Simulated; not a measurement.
**Geometry relaxation of WH$_{6}$O$_{2}$ (part 1 of 2)**

- system: WH$_{6}$O$_{2}$
- method: RKS PBE/def2-SVP

The input holds or restrains some coordinates. It belongs to a series of runs on one base structure; here: pulled along the bonds that form and break, towards end B. Figures and captions count atoms from 1; the log counts them from 0 in places.

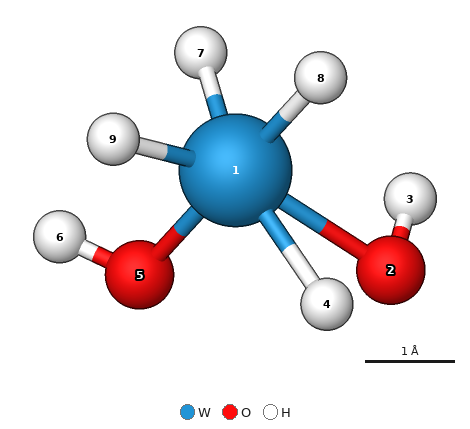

**Figure 1.** The starting structure (ball-and-stick view, seen at a tilt; atoms are numbered from 1 in the order of the input). Sticks mark near contacts. Bond lengths as drawn: H–O 1.01 Å, H–W 1.72 to 1.92 Å and O–W 1.94 to 2.14 Å.

**Key numbers**

| quantity | value |
| --- | --- |
| outcome | converged under the restraints of the input |
| total energy | −6008.5223 eV |
| mean-field energy | −6008.5223 eV |
| largest force (length of the vector) at the end, held atoms and coordinates included | 0.709 eV/Å |
| hardware | 2 threads of AMD EPYC (Zen 5), 32 GiB of memory available, shared host |
| wall time | 15 s (CPU time 28 s) |
| peak memory | 0.18 GiB |

**Input**
```yaml
crystal:
  periodic: [false, false, false]
  atoms:
    - { symbol: W, position_ang: [0.0, 0.0, 0.0] }
    - { symbol: O, position_ang: [0.9539, 0.0, 1.9156] }
    - { symbol: H, position_ang: [0.0444, -0.2814, 2.2528] }
    - { symbol: H, position_ang: [1.7505, 0.0, 0.7888] }
    - { symbol: O, position_ang: [0.0, 1.94, 0.0] }
    - { symbol: H, position_ang: [-0.6343, 2.2771, -0.71] }
    - { symbol: H, position_ang: [-1.72, 0.0, 0.0] }
    - { symbol: H, position_ang: [0.0, -1.72, 0.0] }
    - { symbol: H, position_ang: [0.0, 0.0, -1.72] }
basis:
  gaussian: { orbitals: def2-SVP }
hamiltonian:
  xc: pbe
relax:
  f_tol: 0.15
  max_steps: 25
  restrain:
    - { distance: [1, 3], at: 1.01, k: 30.0 }
    - { distance: [0, 1], at: 3.14, k: 30.0 }
    - { distance: [0, 3], at: 2.92, k: 30.0 }
```

Run as:
```bash
dft run input.yaml --threads 2 --pin off --max-ram 3072MiB --backend cpu --events-out ev --progress --plain --runs-dir out
```

**Log**
```
The last accepted step is kept in [file] (removed where the run ends without a failure and the disk answers)
Engine: dft, x86_64-unknown-linux-gnu
Functional definition: PBE
  parameter kappa = 0.804
  parameter beta = 0.06672455060314922
  exchange = pbe_x(kappa = kappa, mu = beta*pi^2/3)
  correlation = pbe_c(beta = beta)
941 factors; their error is unknown
mean field evaluation 1: about -5994.7865 eV, gradient 7.2e1 eV
mean field evaluation 2: about -5757.6393 eV, gradient 2.9e2 eV
mean field evaluation 4: about -5994.1098 eV, gradient 6.0e1 eV
mean field evaluation 8: about -6004.8693 eV, gradient 8.8e0 eV
mean field evaluation 16: about -6005.1198 eV, gradient 9.8e-1 eV
mean field evaluation 32: about -6001.5948 eV, gradient 2.1e1 eV
mean field -6005.12450956 eV, -220.6842553068 hartree, gradient 4.7e-5 eV, S^2 0.000000; 6 other end points of the search recorded, 0 dependent functions left out
the calculation of the forces begins
reference -6005.12457537 eV, -220.6842577252 hartree; 18, 18 occupied and 72, 72 virtual orbitals, 941 factors
relax step   1: F+E_penalty+E_count = -6005.12450956 eV  Δ(F+E_penalty+E_count) = +0.000e0 eV  max|allowed force component| = 6.522e0 eV/Å  E_restraint = 32.05352235 eV  max|allowed force component, restraints' pulls added| = 4.105e1 eV/Å  Δτ_max = 0.0000 Å  (187 SCF iters, accepted)
  distance O 1 - H 3 = 1.3799 Å
  distance W 0 - O 1 = 2.1400 Å
  distance W 0 - H 3 = 1.9200 Å
these checks for a lower state are left out or cut short: starts, cluster_reference, orbital_swaps, neighbouring_geometries, increment
941 factors; their error is unknown
mean field evaluation 64: about -6002.7137 eV, gradient 2.5e2 eV
mean field -6004.53960449 eV, -220.6627604420 hartree, gradient 4.4e-5 eV, S^2 0.000000; 0 other end points of the search recorded, 0 dependent functions left out
[... from here on the field's lines of each further geometry are left out, up to the last ...]
relax step   2: F+E_penalty+E_count = -6004.53960449 eV  Δ(F+E_penalty+E_count) = +5.849e-1 eV  max|allowed force component| = 4.521e0 eV/Å  E_restraint = 17.04492645 eV  max|allowed force component, restraints' pulls added| = 2.754e1 eV/Å  Δτ_max = 0.1950 Å  (50 SCF iters, accepted)
relax step   3: F+E_penalty+E_count = -6004.50577960 eV  Δ(F+E_penalty+E_count) = +3.382e-2 eV  max|allowed force component| = 4.679e0 eV/Å  E_restraint = 6.55328164 eV  max|allowed force component, restraints' pulls added| = 1.619e1 eV/Å  Δτ_max = 0.1913 Å  (69 SCF iters, accepted)
relax step   4: F+E_penalty+E_count = -6005.53404501 eV  Δ(F+E_penalty+E_count) = -1.028e0 eV  max|allowed force component| = 5.425e0 eV/Å  E_restraint = 0.81376891 eV  max|allowed force component, restraints' pulls added| = 6.126e0 eV/Å  Δτ_max = 0.1946 Å  (40 SCF iters, accepted)
relax step   5: F+E_penalty+E_count = -6007.28977581 eV  Δ(F+E_penalty+E_count) = -1.756e0 eV  max|allowed force component| = 1.929e0 eV/Å  E_restraint = 0.03771871 eV  max|allowed force component, restraints' pulls added| = 2.001e0 eV/Å  Δτ_max = 0.1996 Å  (53 SCF iters, accepted)
relax step   6: F+E_penalty+E_count = -6007.72458076 eV  Δ(F+E_penalty+E_count) = -4.348e-1 eV  max|allowed force component| = 1.925e0 eV/Å  E_restraint = 0.02822268 eV  max|allowed force component, restraints' pulls added| = 2.147e0 eV/Å  Δτ_max = 0.1946 Å  (45 SCF iters, accepted)
relax step   7: F+E_penalty+E_count = -6008.09220551 eV  Δ(F+E_penalty+E_count) = -3.676e-1 eV  max|allowed force component| = 1.550e0 eV/Å  E_restraint = 0.02062643 eV  max|allowed force component, restraints' pulls added| = 1.931e0 eV/Å  Δτ_max = 0.1948 Å  (40 SCF iters, accepted)
relax step   8: F+E_penalty+E_count = -6008.28974101 eV  Δ(F+E_penalty+E_count) = -1.975e-1 eV  max|allowed force component| = 1.156e0 eV/Å  E_restraint = 0.02486069 eV  max|allowed force component, restraints' pulls added| = 1.263e0 eV/Å  Δτ_max = 0.1980 Å  (38 SCF iters, accepted)
relax step   9: F+E_penalty+E_count = -6008.36400196 eV  Δ(F+E_penalty+E_count) = -7.426e-2 eV  max|allowed force component| = 9.419e-1 eV/Å  E_restraint = 0.00999001 eV  max|allowed force component, restraints' pulls added| = 7.159e-1 eV/Å  Δτ_max = 0.1921 Å  (38 SCF iters, accepted)
relax step  10: F+E_penalty+E_count = -6008.42140399 eV  Δ(F+E_penalty+E_count) = -5.740e-2 eV  max|allowed force component| = 6.510e-1 eV/Å  E_restraint = 0.00477661 eV  max|allowed force component, restraints' pulls added| = 3.970e-1 eV/Å  Δτ_max = 0.1937 Å  (31 SCF iters, accepted)
relax step  11: F+E_penalty+E_count = -6008.46717291 eV  Δ(F+E_penalty+E_count) = -4.577e-2 eV  max|allowed force component| = 5.734e-1 eV/Å  E_restraint = 0.00541840 eV  max|allowed force component, restraints' pulls added| = 2.437e-1 eV/Å  Δτ_max = 0.1996 Å  (37 SCF iters, accepted)
relax step  12: F+E_penalty+E_count = -6008.47680863 eV  Δ(F+E_penalty+E_count) = -9.636e-3 eV  max|allowed force component| = 1.222e0 eV/Å  E_restraint = 0.00405405 eV  max|allowed force component, restraints' pulls added| = 1.166e0 eV/Å  Δτ_max = 0.1962 Å  (38 SCF iters, accepted)
relax step  13: F+E_penalty+E_count = -6008.48992515 eV  Δ(F+E_penalty+E_count) = -1.312e-2 eV  max|allowed force component| = 5.604e-1 eV/Å  E_restraint = 0.00468017 eV  max|allowed force component, restraints' pulls added| = 3.567e-1 eV/Å  Δτ_max = 0.1998 Å  (38 SCF iters, accepted)
relax step  14: F+E_penalty+E_count = -6008.49916497 eV  Δ(F+E_penalty+E_count) = -9.240e-3 eV  max|allowed force component| = 6.628e-1 eV/Å  E_restraint = 0.00518764 eV  max|allowed force component, restraints' pulls added| = 2.817e-1 eV/Å  Δτ_max = 0.2000 Å  (38 SCF iters, accepted)
relax step  15: F+E_penalty+E_count = -6008.51392363 eV  Δ(F+E_penalty+E_count) = -1.476e-2 eV  max|allowed force component| = 5.973e-1 eV/Å  E_restraint = 0.00623089 eV  max|allowed force component, restraints' pulls added| = 2.130e-1 eV/Å  Δτ_max = 0.1589 Å  (39 SCF iters, accepted)
relax step  16: F+E_penalty+E_count = -6008.51610452 eV  Δ(F+E_penalty+E_count) = -2.181e-3 eV  max|allowed force component| = 5.138e-1 eV/Å  E_restraint = 0.00725808 eV  max|allowed force component, restraints' pulls added| = 1.400e-1 eV/Å  Δτ_max = 0.0614 Å  (33 SCF iters, accepted)
relax step  17: F+E_penalty+E_count = -6008.51408623 eV  Δ(F+E_penalty+E_count) = +2.018e-3 eV  max|allowed force component| = 6.582e-1 eV/Å  E_restraint = 0.00605584 eV  max|allowed force component, restraints' pulls added| = 6.509e-1 eV/Å  Δτ_max = 0.1578 Å  (32 SCF iters, rejected (line search))
relax step  18: F+E_penalty+E_count = -6008.52164676 eV  Δ(F+E_penalty+E_count) = -5.542e-3 eV  max|allowed force component| = 5.149e-1 eV/Å  E_restraint = 0.00606800 eV  max|allowed force component, restraints' pulls added| = 2.186e-1 eV/Å  Δτ_max = 0.0777 Å  (31 SCF iters, accepted)
relax step  19: F+E_penalty+E_count = -6008.51909089 eV  Δ(F+E_penalty+E_count) = +2.556e-3 eV  max|allowed force component| = 5.543e-1 eV/Å  E_restraint = 0.00448492 eV  max|allowed force component, restraints' pulls added| = 1.466e-1 eV/Å  Δτ_max = 0.1000 Å  (32 SCF iters, rejected (line search))
the calculation of the forces begins
reference -6008.52226365 eV, -220.8091204664 hartree; 18, 18 occupied and 72, 72 virtual orbitals, 941 factors
relax step  20: F+E_penalty+E_count = -6008.52220228 eV  Δ(F+E_penalty+E_count) = -5.555e-4 eV  max|allowed force component| = 5.366e-1 eV/Å  E_restraint = 0.00575441 eV  max|allowed force component, restraints' pulls added| = 4.792e-2 eV/Å  Δτ_max = 0.0500 Å  (33 SCF iters, accepted)
  distance O 1 - H 3 = 0.9924 Å
  distance W 0 - O 1 = 3.1315 Å
  distance W 0 - H 3 = 2.9210 Å
941 factors; their error is unknown
mean field evaluation 256: about -6008.0297 eV, gradient 1.1e1 eV
```

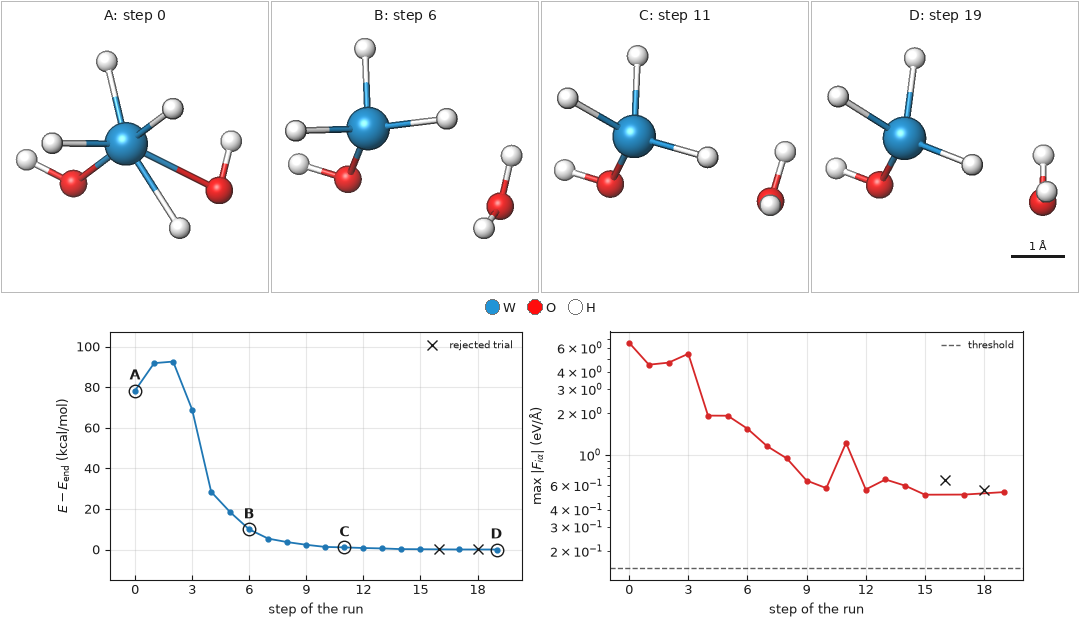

**Figure 2.** Frames of the restrained relaxation (ball-and-stick view, seen at a tilt) above the curves, on which the letters mark them (the first geometry is step 0 here and step 1 in the log).

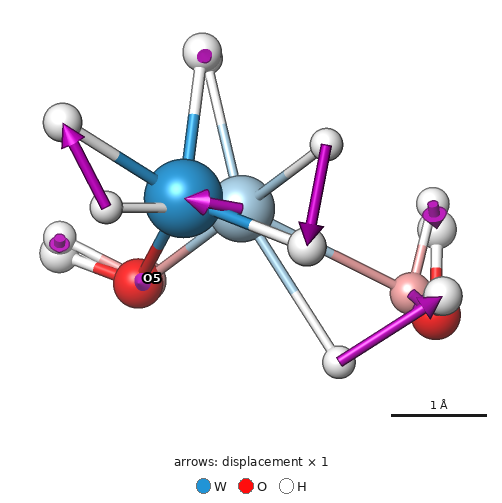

**Figure 3.** Start (faint) and end (solid) with the displacements as pink arrows, at true length (ball-and-stick view, seen at a tilt). The two geometries are laid on each other by the best rigid fit. The energy falls by 78.4 kcal/mol in 19 geometry steps. Largest force component: 6.5 eV/Å at the start, 0.54 eV/Å at the end. The line search rejected the trial steps at points 16, 18 (counted from 0) and went back. H4 moves most after the best rigid fit: 1.30 Å. Largest moves by element: H 1.30 Å, W 0.66 Å, O 0.36 Å. Distances before and after: W1–H4 1.920 → 2.921 Å, W1–O2 2.140 → 3.131 Å, O2–H4 1.380 → 0.992 Å, W1–O5 1.940 → 1.841 Å. New bonds form: O2–H4 (1.38 → 0.99 Å). Bonds break: W1–H4 (1.92 → 2.92 Å), W1–O2 (2.14 → 3.13 Å). Among the angles that change: O5–W1–H8 180.0° → 123.4°, O5–W1–H9 90.0° → 115.3°, H7–W1–H8 90.0° → 114.8°. (Atoms are counted from 1 in the order of the input.)

```
mean field -6008.52220228 eV, -220.8091182112 hartree, gradient 2.9e-5 eV, S^2 0.000000; 3 other end points of the search recorded, 0 dependent functions left out
the calculation of the forces begins
reference -6008.52226365 eV, -220.8091204664 hartree; 18, 18 occupied and 72, 72 virtual orbitals, 941 factors
Total energy: -6008.52226365 eV, -220.8091204664 hartree
Atom 0 at    -0.155454     0.095882    -0.635985 Å, force     0.089466     0.024027     0.185006 eV/Å
Atom 1 at     1.193287     0.050999     2.189778 Å, force     0.024435    -0.462382    -0.536597 eV/Å
Atom 2 at     0.246045    -0.035434     2.414729 Å, force    -0.046262    -0.010583     0.019881 eV/Å
Atom 3 at     1.356487    -0.795832     1.698759 Å, force    -0.078555     0.463499     0.311306 eV/Å
Atom 4 at     0.035118     1.861214    -0.150143 Å, force     0.001748    -0.019457     0.002408 eV/Å
Atom 5 at    -0.587054     2.484495    -0.593628 Å, force    -0.000580    -0.002526     0.000371 eV/Å
Atom 6 at    -1.744627    -0.123759    -0.094533 Å, force     0.012753     0.000835     0.002254 eV/Å
Atom 7 at     0.957744    -1.155225    -0.159059 Å, force     0.000035     0.005724     0.008980 eV/Å
Atom 8 at    -0.907047    -0.166640    -2.142717 Å, force    -0.003040     0.000862     0.006393 eV/Å
Dipole moment:    -0.132518     0.126978    -0.078668 e Å
```

**Trajectory as extended XYZ (Å, eV, eV/Å), 20 frames, from step=1 to step=20**
```
9
Properties=species:S:1:pos:R:3:forces:R:3 step=1 energy=-6005.12451
W     0.0000    0.0000    0.0000   -0.3274   2.7963   6.5224
O     0.9539    0.0000    1.9156    0.6962   0.2436  -2.9915
H     0.0444   -0.2814    2.2528   -0.4596  -0.1181  -0.2990
H     1.7505    0.0000    0.7888    1.7187  -0.8025  -0.0345
O     0.0000    1.9400    0.0000   -1.6415  -0.6462  -1.5139
H    -0.6343    2.2771   -0.7100    0.8451   0.2398   0.7506
H    -1.7200    0.0000    0.0000   -0.6859  -0.6681  -2.1847
H     0.0000   -1.7200    0.0000   -0.5524  -1.1032  -0.2559
H     0.0000    0.0000   -1.7200    0.4068   0.0585   0.0064
9
Properties=species:S:1:pos:R:3:forces:R:3 step=2 energy=-6004.53960
W    -0.1583    0.0136   -0.1130    1.9366   1.9313   4.5206
O     1.0329   -0.0032    1.9637    0.7600   0.2420  -2.8771
H     0.0559   -0.2777    2.2471    1.0937   0.0739  -1.2456
H     1.8407   -0.0049    0.8885   -1.1842  -0.5428   2.3787
O    -0.0099    1.9357   -0.0085   -0.1932  -0.7322  -0.1889
H    -0.6315    2.2817   -0.7081    0.3450   0.0889   0.2225
H    -1.7322   -0.0040   -0.0144   -2.7546  -0.2530  -1.6223
H    -0.0046   -1.7260   -0.0024    0.4683  -0.7595   0.3355
H     0.0016    0.0005   -1.7257   -0.4717  -0.0486  -1.5235
```
